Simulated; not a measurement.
## Cu2Pd (built on the sites of a database entry of Li2Pt), mode at Γ of 50.2i cm⁻¹, pattern of space group no. 164: energy from the parent against largest atomic shift, fitted and tested on a withheld row

System: Cu2Pd (built on the sites of a database entry of Li2Pt), mode at Γ of 50.2i cm⁻¹, pattern of space group no. 164, 2 Cu and 1 Pd in the cell. Cell as run: a = 4.109, b = 4.109, c = 2.583 Å, angles 90.0, 90.0, 120.0°, 3 atoms. From the study “Cu2Pd (built on the sites of a database entry of Li2Pt): a soft mode frozen in”.

Method: DFT PBEsol, scalar-relativistic, plane waves, PAW. Settings shared by all rows: cutoff 420 eV, 12×12×16 k-mesh, Methfessel-Paxton occupations, smearing width 0.2 eV. Each path keeps the symmetry of its pattern, so a lower phase may lie along a pattern not tried. A phonon run warned that its eigensolver left some bands unconverged in a pass. The starting cell was built on a prototype and not taken from a measurement, so the phase need not exist.

Computed values, one withheld:

```csv
largest atomic shift (Å),energy from the parent (meV/atom)
0,0.00
0.04,-0.30
0.08,-1.13
0.14,?
0.22,-4.80
0.32,-1.50
0.45,21.40
```

Q: Choose a law, fit it, and give the withheld energy from the parent (largest atomic shift = 0.14 Å).

**Law.** Measured from the parent, where it is zero, the energy is expanded in even powers of the amplitude, as for a mode whose two signs are alike. In symbols, E = c2 u² + c4 u⁴ + c6 u⁶, with energy from the parent in meV/atom.

**Fit.** Least squares on 5 rows gives c2 = -186.853, c4 = 1924.48 and c6 = -2369.77.

```csv
largest atomic shift (Å),computed,fit,computed − fit
0.04,-0.30,-0.294,-0.006
0.08,-1.13,-1.118,-0.012
0.22,-4.80,-4.804,0.004
0.32,-1.50,-1.499,-0.001
0.45,21.40,21.400,0.000
```

The quadratic term is negative, so the parent is unstable along this mode; the fit's minimum lies at u = 0.232 Å, 4.85 meV/atom down.

**Prediction.** At largest atomic shift = 0.14 Å the law predicts -2.941 meV/atom. The computed value is -2.97 meV/atom, 0.029 below the prediction. The row lies between fitted rows, so this is an interpolation. The miss is 4.5 times the rms residual of the fit, 0.006.

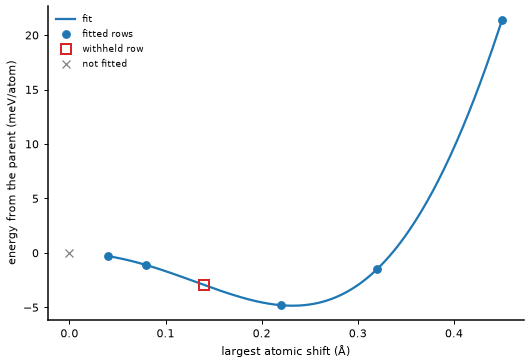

The rows, the fitted law and the withheld row.

Wall times in the study that this comes from, which may hold more runs than are used here (PBEsol, Cu2Pd, 3 atoms, cutoff 420 eV), all on 8 threads of Intel Xeon Platinum 8488C (Sapphire Rapids), shared host:

| run | k-mesh | q-mesh | runs | wall time |
| --- | --- | --- | --- | --- |
| SCF | 6×6×6 | – | 1 | 1.4 s |
| cell relaxation | 6×6×8 | – | 1 | 2 s |
| cell relaxation | 12×12×16 | – | 2 | 3.8 to 4.6 s each |
| DFPT phonons | 12×12×16 | – | 1 | 27 s |
| DFPT phonons | 12×12×16 | 3×3×4 | 1 | 6.2 min |
| SCF | 12×12×16 | – | 7 | 1 to 1.4 s each |

[Logs are printed without paths, hosts, clocks, repeated set-up lines and the standing remarks that a program may print on its own settings, such as how far it seeks lower states.]

[Hosts, paths, dates, database ids (printed as entryN), source tags and the programs' standing remarks are cut or masked in the printed files.]
